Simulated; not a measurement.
## C₂H₁₀OSSi: molecular dynamics (part 1 of 3)

The run: molecular dynamics of C₂H₁₀OSSi. Method and program: RKS PBE0-D4/def2-SVP.

It belongs to a series of runs on one base structure; here: dynamics from the highest image of the converged band. Figures and captions count atoms from 1; the log counts them from 0 in places.

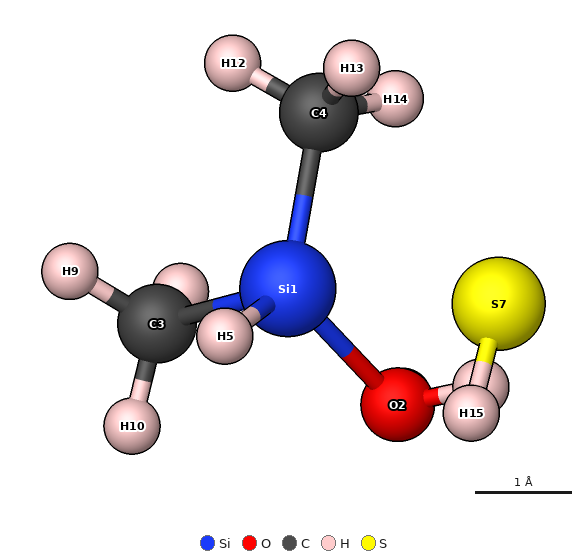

The input geometry (ball-and-stick view, seen at a tilt; atoms are numbered from 1 in the order of the input).

The input
```yaml
crystal:
  periodic: [false, false, false]
  atoms:
    - { symbol: Si, position_ang: [0.009089, -0.199981, 0.4219] }
    - { symbol: O, position_ang: [1.585048, 0.215499, -0.666517] }
    - { symbol: C, position_ang: [-0.314921, -1.647806, -0.778725] }
    - { symbol: C, position_ang: [-1.485986, 0.910766, 0.169251] }
    - { symbol: H, position_ang: [0.181481, -0.944842, 1.705283] }
    - { symbol: H, position_ang: [1.826911, 1.098371, -0.199751] }
    - { symbol: S, position_ang: [1.177293, 1.749469, 1.514587] }
    - { symbol: H, position_ang: [1.509538, 0.252341, -1.631717] }
    - { symbol: H, position_ang: [-1.205707, -2.192887, -0.423128] }
    - { symbol: H, position_ang: [0.51869, -2.368161, -0.803529] }
    - { symbol: H, position_ang: [-0.526559, -1.331414, -1.815306] }
    - { symbol: H, position_ang: [-2.362237, 0.325277, -0.15037] }
    - { symbol: H, position_ang: [-1.721709, 1.47435, 1.082572] }
    - { symbol: H, position_ang: [-1.270064, 1.646765, -0.623656] }
    - { symbol: H, position_ang: [2.079031, 1.012153, 2.198908] }
basis:
  gaussian: { orbitals: def2-SVP }
hamiltonian:
  xc: pbe0
  dispersion: d4
md:
  timestep: 0.5
  n_steps: 200
  ensemble: nve
  temperature: 300.0
  initial_velocities: maxwell_boltzmann
  seed: 6925
```

Hardware: 4 threads of Arm Neoverse N1, 16 GiB of memory available, shared host.

Launch command:
```bash
dft run input.yaml --threads 4 --pin off --max-ram 5120MiB --backend cpu --events-out ev --progress --plain --runs-dir out
```

Output
```
Engine: dft, aarch64-unknown-linux-gnu
Functional definition: PBE0
  parameter a = 0.25
  parameter kappa = 0.804
  parameter beta = 0.06672455060314922
  exchange = (1 - a)*pbe_x(kappa = kappa, mu = beta*pi^2/3) + a*exact_x
  correlation = pbe_c(beta = beta)
1362 factors; integrals over basis functions are off by at most 4.1e-4 eV
mean field evaluation 1: about -22967.2427 eV, gradient 6.4e1 eV
mean field evaluation 2: about -22964.3739 eV, gradient 7.2e1 eV
mean field evaluation 4: about -22976.4357 eV, gradient 2.8e0 eV
mean field evaluation 8: about -22976.4625 eV, gradient 1.2e-1 eV
mean field evaluation 16: about -22976.4626 eV, gradient 1.9e-5 eV
mean field -22976.46257020 eV, -844.3694254493 hartree, gradient 1.9e-5 eV, S^2 0.000000; 0 other end points of the search recorded, 0 dependent functions left out
the calculation of the forces begins
reference -22976.46259869 eV, -844.3694264961 hartree; 30, 30 occupied and 98, 98 virtual orbitals, 1362 factors
md step     0: t =     0.00 fs  T =   300.0 K  F+E_penalty+E_count = -22976.75915366 eV  E_kin = 0.504114 eV  conserved = -22976.25503966 eV  (26 SCF iters)
these checks for a lower state are left out or cut short: starts, cluster_reference, orbital_swaps, neighbouring_geometries, increment
1362 factors; integrals over basis functions are off by at most 4.0e-4 eV
mean field -22976.44576792 eV, -844.3688079767 hartree, gradient 8.1e-5 eV, S^2 0.000000; 0 other end points of the search recorded, 0 dependent functions left out
the calculation of the forces begins
reference -22976.44579642 eV, -844.3688090240 hartree; 30, 30 occupied and 98, 98 virtual orbitals, 1362 factors
md step     1: t =     0.50 fs  T =   290.3 K  F+E_penalty+E_count = -22976.74236597 eV  E_kin = 0.487780 eV  conserved = -22976.25458619 eV  (25 SCF iters)
[... from here on the SCF iterations and repeated set-up lines of each step are left out, up to the last step ...]
md step     2: t =     1.00 fs  T =   264.5 K  F+E_penalty+E_count = -22976.69819495 eV  E_kin = 0.444534 eV  conserved = -22976.25366055 eV  (25 SCF iters)
md step     3: t =     1.50 fs  T =   231.0 K  F+E_penalty+E_count = -22976.64084515 eV  E_kin = 0.388224 eV  conserved = -22976.25262099 eV  (25 SCF iters)
md step     4: t =     2.00 fs  T =   199.2 K  F+E_penalty+E_count = -22976.58655015 eV  E_kin = 0.334769 eV  conserved = -22976.25178125 eV  (25 SCF iters)
md step     5: t =     2.50 fs  T =   176.9 K  F+E_penalty+E_count = -22976.54854072 eV  E_kin = 0.297186 eV  conserved = -22976.25135509 eV  (26 SCF iters)
md step     6: t =     3.00 fs  T =   167.9 K  F+E_penalty+E_count = -22976.53356238 eV  E_kin = 0.282127 eV  conserved = -22976.25143489 eV  (27 SCF iters)
md step     7: t =     3.50 fs  T =   171.6 K  F+E_penalty+E_count = -22976.54037032 eV  E_kin = 0.288389 eV  conserved = -22976.25198157 eV  (25 SCF iters)
md step     8: t =     4.00 fs  T =   183.0 K  F+E_penalty+E_count = -22976.56039447 eV  E_kin = 0.307572 eV  conserved = -22976.25282287 eV  (26 SCF iters)
md step     9: t =     4.50 fs  T =   194.5 K  F+E_penalty+E_count = -22976.58056746 eV  E_kin = 0.326898 eV  conserved = -22976.25366897 eV  (25 SCF iters)
md step    10: t =     5.00 fs  T =   198.6 K  F+E_penalty+E_count = -22976.58797488 eV  E_kin = 0.333802 eV  conserved = -22976.25417269 eV  (25 SCF iters)
md step    11: t =     5.50 fs  T =   191.1 K  F+E_penalty+E_count = -22976.57523834 eV  E_kin = 0.321161 eV  conserved = -22976.25407732 eV  (25 SCF iters)
md step    12: t =     6.00 fs  T =   173.1 K  F+E_penalty+E_count = -22976.54427188 eV  E_kin = 0.290850 eV  conserved = -22976.25342173 eV  (25 SCF iters)
md step    13: t =     6.50 fs  T =   150.5 K  F+E_penalty+E_count = -22976.50544006 eV  E_kin = 0.252834 eV  conserved = -22976.25260580 eV  (25 SCF iters)
md step    14: t =     7.00 fs  T =   130.5 K  F+E_penalty+E_count = -22976.47144905 eV  E_kin = 0.219332 eV  conserved = -22976.25211737 eV  (26 SCF iters)
md step    15: t =     7.50 fs  T =   117.8 K  F+E_penalty+E_count = -22976.45008634 eV  E_kin = 0.197962 eV  conserved = -22976.25212398 eV  (26 SCF iters)
md step    16: t =     8.00 fs  T =   112.6 K  F+E_penalty+E_count = -22976.44156246 eV  E_kin = 0.189142 eV  conserved = -22976.25242061 eV  (26 SCF iters)
md step    17: t =     8.50 fs  T =   112.2 K  F+E_penalty+E_count = -22976.44133043 eV  E_kin = 0.188597 eV  conserved = -22976.25273347 eV  (27 SCF iters)
md step    18: t =     9.00 fs  T =   113.8 K  F+E_penalty+E_count = -22976.44420421 eV  E_kin = 0.191261 eV  conserved = -22976.25294343 eV  (25 SCF iters)
md step    19: t =     9.50 fs  T =   115.1 K  F+E_penalty+E_count = -22976.44645437 eV  E_kin = 0.193409 eV  conserved = -22976.25304540 eV  (25 SCF iters)
md step    20: t =    10.00 fs  T =   114.9 K  F+E_penalty+E_count = -22976.44613193 eV  E_kin = 0.193085 eV  conserved = -22976.25304694 eV  (28 SCF iters)
md step    21: t =    10.50 fs  T =   113.1 K  F+E_penalty+E_count = -22976.44299497 eV  E_kin = 0.190046 eV  conserved = -22976.25294927 eV  (25 SCF iters)
md step    22: t =    11.00 fs  T =   110.5 K  F+E_penalty+E_count = -22976.43841614 eV  E_kin = 0.185637 eV  conserved = -22976.25277873 eV  (25 SCF iters)
md step    23: t =    11.50 fs  T =   108.5 K  F+E_penalty+E_count = -22976.43490271 eV  E_kin = 0.182299 eV  conserved = -22976.25260387 eV  (26 SCF iters)
md step    24: t =    12.00 fs  T =   108.6 K  F+E_penalty+E_count = -22976.43501985 eV  E_kin = 0.182505 eV  conserved = -22976.25251499 eV  (26 SCF iters)
md step    25: t =    12.50 fs  T =   111.6 K  F+E_penalty+E_count = -22976.44003609 eV  E_kin = 0.187460 eV  conserved = -22976.25257602 eV  (26 SCF iters)
md step    26: t =    13.00 fs  T =   116.8 K  F+E_penalty+E_count = -22976.44903935 eV  E_kin = 0.196276 eV  conserved = -22976.25276321 eV  (26 SCF iters)
md step    27: t =    13.50 fs  T =   122.9 K  F+E_penalty+E_count = -22976.45939439 eV  E_kin = 0.206455 eV  conserved = -22976.25293947 eV  (26 SCF iters)
md step    28: t =    14.00 fs  T =   128.5 K  F+E_penalty+E_count = -22976.46882091 eV  E_kin = 0.215893 eV  conserved = -22976.25292818 eV  (26 SCF iters)
md step    29: t =    14.50 fs  T =   134.0 K  F+E_penalty+E_count = -22976.47787448 eV  E_kin = 0.225179 eV  conserved = -22976.25269579 eV  (26 SCF iters)
md step    30: t =    15.00 fs  T =   141.4 K  F+E_penalty+E_count = -22976.49016777 eV  E_kin = 0.237684 eV  conserved = -22976.25248408 eV  (27 SCF iters)
md step    31: t =    15.50 fs  T =   152.4 K  F+E_penalty+E_count = -22976.50868665 eV  E_kin = 0.256048 eV  conserved = -22976.25263895 eV  (26 SCF iters)
md step    32: t =    16.00 fs  T =   165.2 K  F+E_penalty+E_count = -22976.53086663 eV  E_kin = 0.277654 eV  conserved = -22976.25321249 eV  (26 SCF iters)
md step    33: t =    16.50 fs  T =   175.1 K  F+E_penalty+E_count = -22976.54801313 eV  E_kin = 0.294192 eV  conserved = -22976.25382160 eV  (25 SCF iters, 3 dispersion substeps)
md step    34: t =    17.00 fs  T =   176.7 K  F+E_penalty+E_count = -22976.55091095 eV  E_kin = 0.296918 eV  conserved = -22976.25399330 eV  (25 SCF iters, 3 dispersion substeps)
md step    35: t =    17.50 fs  T =   168.6 K  F+E_penalty+E_count = -22976.53681832 eV  E_kin = 0.283249 eV  conserved = -22976.25356907 eV  (26 SCF iters, 3 dispersion substeps)
md step    36: t =    18.00 fs  T =   154.2 K  F+E_penalty+E_count = -22976.51196947 eV  E_kin = 0.259193 eV  conserved = -22976.25277689 eV  (25 SCF iters, 3 dispersion substeps)
md step    37: t =    18.50 fs  T =   140.6 K  F+E_penalty+E_count = -22976.48830473 eV  E_kin = 0.236282 eV  conserved = -22976.25202269 eV  (27 SCF iters, 3 dispersion substeps)
md step    38: t =    19.00 fs  T =   134.3 K  F+E_penalty+E_count = -22976.47736487 eV  E_kin = 0.225725 eV  conserved = -22976.25163994 eV  (26 SCF iters, 3 dispersion substeps)
md step    39: t =    19.50 fs  T =   138.9 K  F+E_penalty+E_count = -22976.48512077 eV  E_kin = 0.233372 eV  conserved = -22976.25174875 eV  (26 SCF iters, 3 dispersion substeps)
md step    40: t =    20.00 fs  T =   153.4 K  F+E_penalty+E_count = -22976.50997601 eV  E_kin = 0.257720 eV  conserved = -22976.25225611 eV  (25 SCF iters, 3 dispersion substeps)
md step    41: t =    20.50 fs  T =   173.2 K  F+E_penalty+E_count = -22976.54404444 eV  E_kin = 0.291090 eV  conserved = -22976.25295448 eV  (26 SCF iters, 3 dispersion substeps)
md step    42: t =    21.00 fs  T =   192.0 K  F+E_penalty+E_count = -22976.57632531 eV  E_kin = 0.322702 eV  conserved = -22976.25362305 eV  (27 SCF iters, 3 dispersion substeps)
md step    43: t =    21.50 fs  T =   203.6 K  F+E_penalty+E_count = -22976.59623215 eV  E_kin = 0.342156 eV  conserved = -22976.25407651 eV  (25 SCF iters, 3 dispersion substeps)
md step    44: t =    22.00 fs  T =   203.8 K  F+E_penalty+E_count = -22976.59666203 eV  E_kin = 0.342497 eV  conserved = -22976.25416462 eV  (25 SCF iters, 3 dispersion substeps)
md step    45: t =    22.50 fs  T =   192.0 K  F+E_penalty+E_count = -22976.57645379 eV  E_kin = 0.322667 eV  conserved = -22976.25378717 eV  (25 SCF iters, 3 dispersion substeps)
md step    46: t =    23.00 fs  T =   171.9 K  F+E_penalty+E_count = -22976.54185253 eV  E_kin = 0.288869 eV  conserved = -22976.25298344 eV  (25 SCF iters, 3 dispersion substeps)
md step    47: t =    23.50 fs  T =   150.9 K  F+E_penalty+E_count = -22976.50562172 eV  E_kin = 0.253576 eV  conserved = -22976.25204575 eV  (25 SCF iters, 3 dispersion substeps)
md step    48: t =    24.00 fs  T =   137.4 K  F+E_penalty+E_count = -22976.48230792 eV  E_kin = 0.230838 eV  conserved = -22976.25147030 eV  (26 SCF iters, 3 dispersion substeps)
md step    49: t =    24.50 fs  T =   136.3 K  F+E_penalty+E_count = -22976.48072157 eV  E_kin = 0.229100 eV  conserved = -22976.25162160 eV  (26 SCF iters, 3 dispersion substeps)
md step    50: t =    25.00 fs  T =   146.5 K  F+E_penalty+E_count = -22976.49859255 eV  E_kin = 0.246199 eV  conserved = -22976.25239315 eV  (27 SCF iters, 3 dispersion substeps)
md step    51: t =    25.50 fs  T =   161.2 K  F+E_penalty+E_count = -22976.52413283 eV  E_kin = 0.270841 eV  conserved = -22976.25329178 eV  (26 SCF iters, 3 dispersion substeps)
md step    52: t =    26.00 fs  T =   172.3 K  F+E_penalty+E_count = -22976.54332300 eV  E_kin = 0.289471 eV  conserved = -22976.25385196 eV  (26 SCF iters, 3 dispersion substeps)
md step    53: t =    26.50 fs  T =   174.5 K  F+E_penalty+E_count = -22976.54706464 eV  E_kin = 0.293160 eV  conserved = -22976.25390464 eV  (25 SCF iters, 3 dispersion substeps)
md step    54: t =    27.00 fs  T =   167.0 K  F+E_penalty+E_count = -22976.53409307 eV  E_kin = 0.280558 eV  conserved = -22976.25353545 eV  (25 SCF iters, 3 dispersion substeps)
md step    55: t =    27.50 fs  T =   152.9 K  F+E_penalty+E_count = -22976.50993155 eV  E_kin = 0.257004 eV  conserved = -22976.25292769 eV  (25 SCF iters, 3 dispersion substeps)
md step    56: t =    28.00 fs  T =   137.9 K  F+E_penalty+E_count = -22976.48406582 eV  E_kin = 0.231790 eV  conserved = -22976.25227578 eV  (26 SCF iters, 3 dispersion substeps)
md step    57: t =    28.50 fs  T =   127.9 K  F+E_penalty+E_count = -22976.46675329 eV  E_kin = 0.214980 eV  conserved = -22976.25177319 eV  (26 SCF iters, 3 dispersion substeps)
md step    58: t =    29.00 fs  T =   127.5 K  F+E_penalty+E_count = -22976.46583483 eV  E_kin = 0.214232 eV  conserved = -22976.25160235 eV  (25 SCF iters, 3 dispersion substeps)
md step    59: t =    29.50 fs  T =   138.0 K  F+E_penalty+E_count = -22976.48384913 eV  E_kin = 0.231972 eV  conserved = -22976.25187711 eV  (26 SCF iters, 3 dispersion substeps)
md step    60: t =    30.00 fs  T =   157.0 K  F+E_penalty+E_count = -22976.51635844 eV  E_kin = 0.263798 eV  conserved = -22976.25256009 eV  (26 SCF iters, 3 dispersion substeps)
md step    61: t =    30.50 fs  T =   178.1 K  F+E_penalty+E_count = -22976.55268751 eV  E_kin = 0.299268 eV  conserved = -22976.25341929 eV  (26 SCF iters, 3 dispersion substeps)
md step    62: t =    31.00 fs  T =   193.7 K  F+E_penalty+E_count = -22976.57963594 eV  E_kin = 0.325555 eV  conserved = -22976.25408121 eV  (26 SCF iters, 3 dispersion substeps)
md step    63: t =    31.50 fs  T =   198.2 K  F+E_penalty+E_count = -22976.58726418 eV  E_kin = 0.333073 eV  conserved = -22976.25419094 eV  (25 SCF iters, 3 dispersion substeps)
md step    64: t =    32.00 fs  T =   190.8 K  F+E_penalty+E_count = -22976.57420855 eV  E_kin = 0.320569 eV  conserved = -22976.25364003 eV  (27 SCF iters, 3 dispersion substeps)
md step    65: t =    32.50 fs  T =   176.4 K  F+E_penalty+E_count = -22976.54909321 eV  E_kin = 0.296375 eV  conserved = -22976.25271792 eV  (25 SCF iters)
md step    66: t =    33.00 fs  T =   163.1 K  F+E_penalty+E_count = -22976.52603536 eV  E_kin = 0.274071 eV  conserved = -22976.25196394 eV  (25 SCF iters)
md step    67: t =    33.50 fs  T =   157.6 K  F+E_penalty+E_count = -22976.51660816 eV  E_kin = 0.264856 eV  conserved = -22976.25175236 eV  (25 SCF iters)
md step    68: t =    34.00 fs  T =   162.0 K  F+E_penalty+E_count = -22976.52426466 eV  E_kin = 0.272244 eV  conserved = -22976.25202072 eV  (26 SCF iters)
md step    69: t =    34.50 fs  T =   174.1 K  F+E_penalty+E_count = -22976.54506403 eV  E_kin = 0.292622 eV  conserved = -22976.25244181 eV  (25 SCF iters)
md step    70: t =    35.00 fs  T =   190.2 K  F+E_penalty+E_count = -22976.57242108 eV  E_kin = 0.319660 eV  conserved = -22976.25276152 eV  (25 SCF iters)
md step    71: t =    35.50 fs  T =   207.2 K  F+E_penalty+E_count = -22976.60106780 eV  E_kin = 0.348141 eV  conserved = -22976.25292634 eV  (25 SCF iters)
md step    72: t =    36.00 fs  T =   223.2 K  F+E_penalty+E_count = -22976.62812673 eV  E_kin = 0.375124 eV  conserved = -22976.25300227 eV  (25 SCF iters)
md step    73: t =    36.50 fs  T =   237.6 K  F+E_penalty+E_count = -22976.65228642 eV  E_kin = 0.399224 eV  conserved = -22976.25306284 eV  (29 SCF iters)
md step    74: t =    37.00 fs  T =   249.7 K  F+E_penalty+E_count = -22976.67269672 eV  E_kin = 0.419553 eV  conserved = -22976.25314348 eV  (28 SCF iters)
md step    75: t =    37.50 fs  T =   258.9 K  F+E_penalty+E_count = -22976.68837389 eV  E_kin = 0.435132 eV  conserved = -22976.25324209 eV  (29 SCF iters)
md step    76: t =    38.00 fs  T =   264.7 K  F+E_penalty+E_count = -22976.69818382 eV  E_kin = 0.444852 eV  conserved = -22976.25333232 eV  (28 SCF iters)
md step    77: t =    38.50 fs  T =   266.5 K  F+E_penalty+E_count = -22976.70120709 eV  E_kin = 0.447826 eV  conserved = -22976.25338095 eV  (28 SCF iters)
md step    78: t =    39.00 fs  T =   264.2 K  F+E_penalty+E_count = -22976.69726352 eV  E_kin = 0.443915 eV  conserved = -22976.25334880 eV  (28 SCF iters)
md step    79: t =    39.50 fs  T =   258.5 K  F+E_penalty+E_count = -22976.68753406 eV  E_kin = 0.434348 eV  conserved = -22976.25318600 eV  (28 SCF iters)
md step    80: t =    40.00 fs  T =   251.4 K  F+E_penalty+E_count = -22976.67533481 eV  E_kin = 0.422497 eV  conserved = -22976.25283751 eV  (28 SCF iters)
md step    81: t =    40.50 fs  T =   246.7 K  F+E_penalty+E_count = -22976.66682765 eV  E_kin = 0.414507 eV  conserved = -22976.25232037 eV  (28 SCF iters)
md step    82: t =    41.00 fs  T =   249.1 K  F+E_penalty+E_count = -22976.67045669 eV  E_kin = 0.418608 eV  conserved = -22976.25184913 eV  (28 SCF iters)
md step    83: t =    41.50 fs  T =   262.8 K  F+E_penalty+E_count = -22976.69346201 eV  E_kin = 0.441657 eV  conserved = -22976.25180490 eV  (28 SCF iters)
md step    84: t =    42.00 fs  T =   288.0 K  F+E_penalty+E_count = -22976.73626859 eV  E_kin = 0.483869 eV  conserved = -22976.25239967 eV  (28 SCF iters)
md step    85: t =    42.50 fs  T =   319.1 K  F+E_penalty+E_count = -22976.78962138 eV  E_kin = 0.536259 eV  conserved = -22976.25336233 eV  (26 SCF iters)
md step    86: t =    43.00 fs  T =   347.9 K  F+E_penalty+E_count = -22976.83870930 eV  E_kin = 0.584597 eV  conserved = -22976.25411270 eV  (28 SCF iters, 3 dispersion substeps)
md step    87: t =    43.50 fs  T =   367.5 K  F+E_penalty+E_count = -22976.87175451 eV  E_kin = 0.617504 eV  conserved = -22976.25425037 eV  (28 SCF iters, 3 dispersion substeps)
md step    88: t =    44.00 fs  T =   376.3 K  F+E_penalty+E_count = -22976.88613061 eV  E_kin = 0.632328 eV  conserved = -22976.25380245 eV  (28 SCF iters, 3 dispersion substeps)
md step    89: t =    44.50 fs  T =   378.0 K  F+E_penalty+E_count = -22976.88824267 eV  E_kin = 0.635158 eV  conserved = -22976.25308516 eV  (28 SCF iters, 3 dispersion substeps)
```

Run time: the PBE0-D4/def2-SVP dynamics run behind this (15 atoms in its input) needed 12 min of wall time on 4 threads of Arm Neoverse N1. The machine was shared with other jobs. The program was a development build.
